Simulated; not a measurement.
Run report: CH$_{4}$B, geometry relaxation

The run: geometry relaxation of CH$_{4}$B, multiplicity 2. Method and program: PBE0/def2-SVP, UKS.

Figures and captions count atoms from 1; the log counts them from 0 in places.

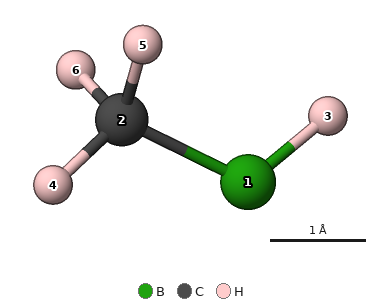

Figure 1. The structure as given in the input (ball-and-stick view, seen at a tilt; atoms are numbered from 1 in the order of the input). Bond lengths as drawn: B–C 1.56 Å, B–H 1.20 Å and C–H 1.09 to 1.10 Å.

**The input**
```yaml
crystal:
  periodic: [false, false, false]
  atoms:
    - {symbol: B, position_ang: [0.191800, 0.540800, 0.089100]}
    - {symbol: C, position_ang: [0.525000, -0.860100, 0.691800]}
    - {symbol: H, position_ang: [0.769100, 1.506600, 0.513000]}
    - {symbol: H, position_ang: [-0.036500, -1.695300, 0.267500]}
    - {symbol: H, position_ang: [1.596100, -1.069200, 0.576400]}
    - {symbol: H, position_ang: [0.364200, -0.849200, 1.777100]}
basis:
  gaussian: {orbitals: def2-SVP}
magnetization: {spin_polarized: true, initial_magnetization: 1}
hamiltonian: {xc: {name: PBE0}}
relax: {}
```

Run on 1 thread of Arm Neoverse V1, 24 GiB of memory available, shared host.

Command:
```bash
dft run run.yaml --threads 1 --pin off --max-ram 3480MiB --events-out events.jsonl --progress --plain --runs-dir runs
```

**Output**
```
The last accepted step is kept in runs//last_step.txt (removed where the run ends without a failure and the disk answers)
Functional definition: PBE0
  name "PBE0"
  parameter a = 0.25
  parameter kappa = 0.804
  parameter beta = 0.06672455060314922
  exchange = (1 - a)*pbe_x(kappa = kappa, mu = beta*pi^2/3) + a*exact_x
  correlation = pbe_c(beta = beta)
546 factors; integrals over basis functions are off by at most 3.2e-4 eV
mean field evaluation 1: about -1768.5325 eV, gradient 2.7e1 eV
mean field evaluation 2: about -1768.0675 eV, gradient 2.8e1 eV
mean field evaluation 4: about -1772.1632 eV, gradient 3.9e-1 eV
mean field evaluation 8: about -1772.1629 eV, gradient 5.3e-3 eV
mean field -1772.16286490 eV, -65.1257840701 hartree, gradient 7.8e-5 eV, S^2 0.751381; 0 other end points of the search recorded, 0 dependent functions left out
the calculation of the forces begins
reference -1772.16288754 eV, -65.1257849018 hartree; 8, 7 occupied and 40, 41 virtual orbitals, 546 factors
relax step   1: F+E_penalty+E_count = -1772.16286490 eV  Δ(F+E_penalty+E_count) = +0.000e0 eV  max|allowed force component| = 5.558e-1 eV/Å  Δτ_max = 0.0000 Å  (25 SCF iters, accepted)
these checks for a lower state are left out or cut short: starts, cluster_reference, orbital_swaps, neighbouring_geometries, increment
546 factors; integrals over basis functions are off by at most 3.4e-4 eV
mean field evaluation 16: about -1772.2068 eV, gradient 2.4e-2 eV
mean field -1772.20683140 eV, -65.1273998092 hartree, gradient 7.1e-5 eV, S^2 0.751489; 0 other end points of the search recorded, 0 dependent functions left out
[... from here on the field's lines of each further geometry are left out, up to the last ...]
relax step   2: F+E_penalty+E_count = -1772.20683140 eV  Δ(F+E_penalty+E_count) = -4.397e-2 eV  max|allowed force component| = 2.698e-1 eV/Å  Δτ_max = 0.0814 Å  (25 SCF iters, accepted)
relax step   3: F+E_penalty+E_count = -1772.20943895 eV  Δ(F+E_penalty+E_count) = -2.608e-3 eV  max|allowed force component| = 4.736e-2 eV/Å  Δτ_max = 0.0108 Å  (25 SCF iters, accepted)
relax step   4: F+E_penalty+E_count = -1772.20959078 eV  Δ(F+E_penalty+E_count) = -1.518e-4 eV  max|allowed force component| = 6.730e-3 eV/Å  Δτ_max = 0.0032 Å  (25 SCF iters, accepted)
relax step   5: F+E_penalty+E_count = -1772.20960122 eV  Δ(F+E_penalty+E_count) = -1.044e-5 eV  max|allowed force component| = 3.585e-3 eV/Å  Δτ_max = 0.0013 Å  (21 SCF iters, accepted)
relax step   6: F+E_penalty+E_count = -1772.20960271 eV  Δ(F+E_penalty+E_count) = -1.494e-6 eV  max|allowed force component| = 2.009e-3 eV/Å  Δτ_max = 0.0006 Å  (21 SCF iters, accepted)
relax step   7: F+E_penalty+E_count = -1772.20960389 eV  Δ(F+E_penalty+E_count) = -1.182e-6 eV  max|allowed force component| = 2.764e-3 eV/Å  Δτ_max = 0.0007 Å  (21 SCF iters, accepted)
relax step   8: F+E_penalty+E_count = -1772.20962428 eV  Δ(F+E_penalty+E_count) = -2.038e-5 eV  max|allowed force component| = 2.543e-2 eV/Å  Δτ_max = 0.0106 Å  (26 SCF iters, accepted)
relax step   9: F+E_penalty+E_count = -1772.20967686 eV  Δ(F+E_penalty+E_count) = -5.258e-5 eV  max|allowed force component| = 3.878e-2 eV/Å  Δτ_max = 0.0094 Å  (25 SCF iters, accepted)
relax step  10: F+E_penalty+E_count = -1772.20979977 eV  Δ(F+E_penalty+E_count) = -1.229e-4 eV  max|allowed force component| = 5.532e-2 eV/Å  Δτ_max = 0.0136 Å  (26 SCF iters, accepted)
relax step  11: F+E_penalty+E_count = -1772.21001613 eV  Δ(F+E_penalty+E_count) = -2.164e-4 eV  max|allowed force component| = 6.307e-2 eV/Å  Δτ_max = 0.0134 Å  (26 SCF iters, accepted)
relax step  12: F+E_penalty+E_count = -1772.21030754 eV  Δ(F+E_penalty+E_count) = -2.914e-4 eV  max|allowed force component| = 6.410e-2 eV/Å  Δτ_max = 0.0124 Å  (25 SCF iters, accepted)
relax step  13: F+E_penalty+E_count = -1772.21063086 eV  Δ(F+E_penalty+E_count) = -3.233e-4 eV  max|allowed force component| = 6.029e-2 eV/Å  Δτ_max = 0.0110 Å  (25 SCF iters, accepted)
relax step  14: F+E_penalty+E_count = -1772.15012582 eV  Δ(F+E_penalty+E_count) = +6.051e-2 eV  max|allowed force component| = 1.040e0 eV/Å  Δτ_max = 0.1950 Å  (32 SCF iters, rejected (line search))
relax step  15: F+E_penalty+E_count = -1772.20966283 eV  Δ(F+E_penalty+E_count) = +9.680e-4 eV  max|allowed force component| = 1.556e-1 eV/Å  Δτ_max = 0.0545 Å  (29 SCF iters, rejected (line search))
relax step  16: F+E_penalty+E_count = -1772.21153717 eV  Δ(F+E_penalty+E_count) = -9.063e-4 eV  max|allowed force component| = 3.569e-2 eV/Å  Δτ_max = 0.0269 Å  (29 SCF iters, accepted)
relax step  17: F+E_penalty+E_count = -1772.21139846 eV  Δ(F+E_penalty+E_count) = +1.387e-4 eV  max|allowed force component| = 7.242e-2 eV/Å  Δτ_max = 0.0163 Å  (26 SCF iters, rejected (line search))
the calculation of the forces begins
reference -1772.21176374 eV, -65.1275810692 hartree; 8, 7 occupied and 40, 41 virtual orbitals, 546 factors
relax step  18: F+E_penalty+E_count = -1772.21174131 eV  Δ(F+E_penalty+E_count) = -2.041e-4 eV  max|allowed force component| = 8.499e-3 eV/Å  Δτ_max = 0.0079 Å  (26 SCF iters, accepted)
546 factors; integrals over basis functions are off by at most 3.4e-4 eV
mean field evaluation 128: about -1772.2117 eV, gradient 2.5e-5 eV
```

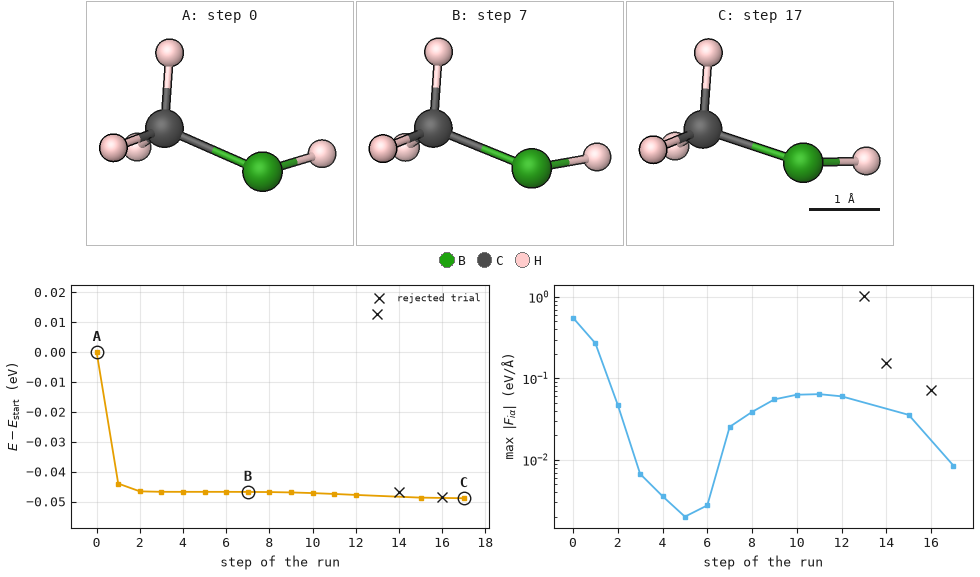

Figure 2. Frames of the relaxation (ball-and-stick view, seen at a tilt) above the curves, on which the letters mark them (the first geometry is step 0 here and step 1 in the log).

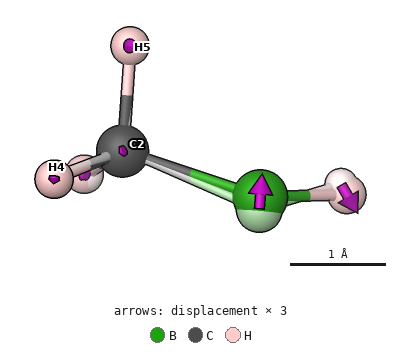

Figure 3. Start (faint) and end (solid) with the displacements as pink arrows, magnified 3 times (ball-and-stick view, seen at a tilt). The two geometries are laid on each other by the best rigid fit. The atom that moves furthest after the best rigid fit is B1 (0.13 Å). Largest moves by element: B 0.13 Å, H 0.12 Å, C 0.03 Å. Among the contacts that change: B1–C2 1.561 → 1.542 Å, C2–H5 1.097 → 1.111 Å, C2–H4 1.092 → 1.100 Å, B1–H3 1.202 → 1.210 Å. Among the angles that change: C2–B1–H3 118.8° → 128.1°, B1–C2–H5 109.8° → 104.0°, B1–C2–H6 110.0° → 113.1°. Over 17 geometry steps the energy falls by 0.049 eV. The largest force component goes from 0.56 to 0.0085 eV/Å. The line search rejected the trial steps at points 13, 14, 16 (counted from 0) and went back. (Atoms are counted from 1 in the order of the input.)

```
mean field -1772.21174131 eV, -65.1275802451 hartree, gradient 1.4e-5 eV, S^2 0.751563; 3 other end points of the search recorded, 0 dependent functions left out
the calculation of the forces begins
reference -1772.21176374 eV, -65.1275810692 hartree; 8, 7 occupied and 40, 41 virtual orbitals, 546 factors
Total energy: -1772.21176374 eV, -65.1275810692 hartree
Atom 0 at     0.320874     0.518772     0.076878 Å, force     0.002682    -0.005553    -0.008499 eV/Å
Atom 1 at     0.511753    -0.872723     0.712306 Å, force     0.002505     0.002833     0.003531 eV/Å
Atom 2 at     0.683306     1.590549     0.505670 Å, force    -0.002597    -0.000176     0.004914 eV/Å
Atom 3 at    -0.065615    -1.694076     0.263372 Å, force    -0.001297     0.003750    -0.000487 eV/Å
Atom 4 at     1.586797    -1.098306     0.548704 Å, force    -0.000904    -0.000314    -0.002911 eV/Å
Atom 5 at     0.372584    -0.870615     1.807970 Å, force    -0.000389    -0.000540     0.003451 eV/Å
Dipole moment:     0.098065    -0.167667     0.176098 e Å
```

**Trajectory as extended XYZ (Å, eV, eV/Å), 18 frames, from step=1 to step=18**
```
6
Properties=species:S:1:pos:R:3:forces:R:3 step=1 energy=-1772.16287
B     0.1918    0.5408    0.0891    0.4341  -0.5558   0.5524
C     0.5250   -0.8601    0.6918   -0.4476   0.1981  -0.5034
H     0.7691    1.5066    0.5130   -0.0659   0.4654  -0.1539
H    -0.0365   -1.6953    0.2675   -0.1154  -0.2746  -0.0672
H     1.5961   -1.0692    0.5764    0.3084   0.0460  -0.1204
H     0.3642   -0.8492    1.7771   -0.1137   0.1209   0.2924
6
Properties=species:S:1:pos:R:3:forces:R:3 step=2 energy=-1772.20683
B     0.2293    0.5381    0.1287    0.1006  -0.1563   0.1323
C     0.5214   -0.8805    0.6918   -0.0751   0.2698  -0.1272
H     0.7510    1.5791    0.4807   -0.0660  -0.1093  -0.0486
H    -0.0462   -1.7165    0.2614   -0.0419   0.0116  -0.0448
H     1.5998   -1.0843    0.5692    0.0956  -0.0169  -0.0094
H     0.3543   -0.8623    1.7831   -0.0132   0.0011   0.0977
6
Properties=species:S:1:pos:R:3:forces:R:3 step=3 energy=-1772.20944
B     0.2324    0.5317    0.1330    0.0287   0.0094   0.0268
C     0.5231   -0.8779    0.6932   -0.0092   0.0474  -0.0165
H     0.7465    1.5748    0.4768   -0.0264  -0.0416  -0.0195
H    -0.0500   -1.7080    0.2559   -0.0030   0.0042  -0.0039
H     1.6035   -1.0847    0.5691    0.0060  -0.0094   0.0052
H     0.3541   -0.8622    1.7870    0.0038  -0.0100   0.0079
6
Properties=species:S:1:pos:R:3:forces:R:3 step=4 energy=-1772.20959
B     0.2336    0.5314    0.1341    0.0023   0.0067  -0.0003
C     0.5237   -0.8769    0.6937    0.0023   0.0047   0.0037
H     0.7444    1.5748    0.4747   -0.0037  -0.0027  -0.0029
H    -0.0508   -1.7051    0.2545    0.0004  -0.0003   0.0003
H     1.6040   -1.0864    0.5701   -0.0029  -0.0035   0.0016
H     0.3548   -0.8641    1.7878    0.0016  -0.0049  -0.0024
6
Properties=species:S:1:pos:R:3:forces:R:3 step=5 energy=-1772.20960
B     0.2341    0.5317    0.1341   -0.0005  -0.0001  -0.0022
C     0.5239   -0.8767    0.6940    0.0012   0.0009   0.0036
H     0.7436    1.5756    0.4739    0.0003   0.0019   0.0004
H    -0.0510   -1.7044    0.2544   -0.0001  -0.0005  -0.0003
H     1.6039   -1.0874    0.5705   -0.0011  -0.0007  -0.0004
H     0.3552   -0.8651    1.7881    0.0002  -0.0015  -0.0011
6
Properties=species:S:1:pos:R:3:forces:R:3 step=6 energy=-1772.20960
B     0.2344    0.5318    0.1339    0.0005  -0.0004  -0.0013
C     0.5240   -0.8766    0.6941   -0.0009  -0.0001   0.0020
H     0.7432    1.5760    0.4738    0.0000   0.0006   0.0005
H    -0.0510   -1.7042    0.2543    0.0000  -0.0002  -0.0003
H     1.6039   -1.0878    0.5705    0.0001   0.0004  -0.0007
H     0.3552   -0.8655    1.7882    0.0002  -0.0003  -0.0003
6
Properties=species:S:1:pos:R:3:forces:R:3 step=7 energy=-1772.20960
B     0.2349    0.5317    0.1335    0.0014  -0.0005  -0.0007
C     0.5240   -0.8766    0.6943   -0.0028  -0.0003   0.0011
H     0.7427    1.5762    0.4740   -0.0002  -0.0003   0.0004
H    -0.0511   -1.7041    0.2544    0.0003   0.0001  -0.0002
H     1.6038   -1.0881    0.5704    0.0008   0.0009  -0.0008
H     0.3554   -0.8656    1.7883    0.0005   0.0001   0.0002
6
Properties=species:S:1:pos:R:3:forces:R:3 step=8 energy=-1772.20962
B     0.2427    0.5308    0.1264    0.0142  -0.0007   0.0069
C     0.5237   -0.8761    0.6962   -0.0254  -0.0017  -0.0084
H     0.7363    1.5793    0.4777   -0.0049  -0.0128  -0.0018
H    -0.0528   -1.7026    0.2556    0.0041   0.0037   0.0008
H     1.6024   -1.0913    0.5688    0.0088   0.0074  -0.0026
H     0.3574   -0.8665    1.7902    0.0032   0.0041   0.0052
6
Properties=species:S:1:pos:R:3:forces:R:3 step=9 energy=-1772.20968
B     0.2497    0.5299    0.1202    0.0242   0.0006   0.0128
C     0.5231   -0.8758    0.6978   -0.0388  -0.0011  -0.0127
H     0.7308    1.5814    0.4813   -0.0094  -0.0227  -0.0044
H    -0.0542   -1.7016    0.2567    0.0064   0.0058   0.0012
H     1.6010   -1.0934    0.5672    0.0128   0.0112  -0.0045
H     0.3592   -0.8670    1.7918    0.0048   0.0061   0.0077
6
Properties=species:S:1:pos:R:3:forces:R:3 step=10 energy=-1772.20980
B     0.2601    0.5286    0.1114    0.0403   0.0045   0.0253
C     0.5222   -0.8753    0.7000   -0.0553   0.0014  -0.0195
H     0.7228    1.5843    0.4863   -0.0176  -0.0393  -0.0105
H    -0.0562   -1.7001    0.2582    0.0092   0.0083   0.0019
H     1.5990   -1.0963    0.5649    0.0173   0.0161  -0.0076
H     0.3618   -0.8676    1.7941    0.0061   0.0090   0.0105
6
Properties=species:S:1:pos:R:3:forces:R:3 step=11 energy=-1772.21002
B     0.2706    0.5271    0.1033    0.0509   0.0094   0.0346
C     0.5211   -0.8748    0.7021   -0.0631   0.0054  -0.0218
H     0.7150    1.5869    0.4911   -0.0237  -0.0530  -0.0161
H    -0.0582   -1.6988    0.2596    0.0105   0.0097   0.0020
H     1.5971   -1.0987    0.5624    0.0185   0.0186  -0.0098
H     0.3642   -0.8679    1.7965    0.0069   0.0099   0.0111
6
Properties=species:S:1:pos:R:3:forces:R:3 step=12 energy=-1772.21031
B     0.2807    0.5256    0.0963    0.0555   0.0127   0.0400
C     0.5199   -0.8744    0.7041   -0.0641   0.0084  -0.0210
H     0.7077    1.5887    0.4952   -0.0267  -0.0598  -0.0199
H    -0.0600   -1.6976    0.2608    0.0106   0.0098   0.0018
H     1.5952   -1.1005    0.5599    0.0178   0.0193  -0.0111
H     0.3663   -0.8681    1.7986    0.0069   0.0096   0.0101
6
Properties=species:S:1:pos:R:3:forces:R:3 step=13 energy=-1772.21063
B     0.2900    0.5242    0.0905    0.0543   0.0138   0.0405
C     0.5187   -0.8741    0.7058   -0.0603   0.0103  -0.0181
H     0.7011    1.5901    0.4986   -0.0264  -0.0603  -0.0209
H    -0.0617   -1.6964    0.2617    0.0098   0.0091   0.0014
H     1.5935   -1.1019    0.5576    0.0161   0.0185  -0.0115
H     0.3681   -0.8683    1.8006    0.0065   0.0085   0.0086
6
Properties=species:S:1:pos:R:3:forces:R:3 step=14 energy=-1772.15013 accepted=F
B     0.4583    0.4979   -0.0044   -0.1580   0.4217   1.0404
C     0.4957   -0.8663    0.7423    0.3640   0.2144  -0.5869
H     0.5863    1.6124    0.5492   -0.0060  -0.6448  -0.5535
H    -0.0881   -1.6734    0.2750   -0.0142  -0.0113   0.0424
H     1.5615   -1.1181    0.5126   -0.0726  -0.1111   0.1182
H     0.3960   -0.8789    1.8402   -0.1132   0.1310  -0.0607
6
Properties=species:S:1:pos:R:3:forces:R:3 step=15 energy=-1772.20966 accepted=F
B     0.3390    0.5199    0.0672   -0.0367   0.0543  -0.0594
C     0.5073   -0.8656    0.7093    0.1039  -0.1545   0.1556
H     0.6715    1.5927    0.5150    0.0061   0.0169  -0.0004
H    -0.0613   -1.6972    0.2749   -0.1009  -0.0114  -0.1147
H     1.5795   -1.1053    0.5431    0.0222   0.0459  -0.0035
H     0.3737   -0.8708    1.8053    0.0054   0.0489   0.0223
6
Properties=species:S:1:pos:R:3:forces:R:3 step=16 energy=-1772.21154
B     0.3149    0.5184    0.0821   -0.0001   0.0285  -0.0357
C     0.5134   -0.8739    0.7112    0.0038   0.0023   0.0236
H     0.6868    1.5903    0.5033   -0.0019  -0.0114   0.0100
H    -0.0653   -1.6939    0.2617    0.0013  -0.0034   0.0066
H     1.5890   -1.0986    0.5497   -0.0118   0.0000   0.0046
H     0.3709   -0.8687    1.8070    0.0087  -0.0159  -0.0092
6
Properties=species:S:1:pos:R:3:forces:R:3 step=17 energy=-1772.21140 accepted=F
B     0.3253    0.5164    0.0697    0.0091  -0.0207   0.0209
C     0.5105   -0.8701    0.7143    0.0038  -0.0366  -0.0110
H     0.6808    1.5831    0.5103    0.0032   0.0724  -0.0011
H    -0.0659   -1.6905    0.2638   -0.0072  -0.0264   0.0018
H     1.5855   -1.0952    0.5464   -0.0070  -0.0016  -0.0003
H     0.3736   -0.8701    1.8104   -0.0018   0.0129  -0.0104
6
Properties=species:S:1:pos:R:3:forces:R:3 step=18 energy=-1772.21174
B     0.3209    0.5188    0.0769    0.0027  -0.0056  -0.0085
C     0.5118   -0.8727    0.7123    0.0025   0.0028   0.0035
H     0.6833    1.5905    0.5057   -0.0026  -0.0002   0.0049
H    -0.0656   -1.6941    0.2634   -0.0013   0.0037  -0.0005
H     1.5868   -1.0983    0.5487   -0.0009  -0.0003  -0.0029
H     0.3726   -0.8706    1.8080   -0.0004  -0.0005   0.0035
```

**Key numbers**

- outcome: converged
- total energy: −65.127581 hartree
- basis functions: 48
- largest force: 0.011 eV/Å
- ⟨S²⟩: 0.752
- SCF solution under orbital rotations: stable
- dipole moment: 1.26 D
- wall time: 26 s
- peak memory: 0.11 GiB
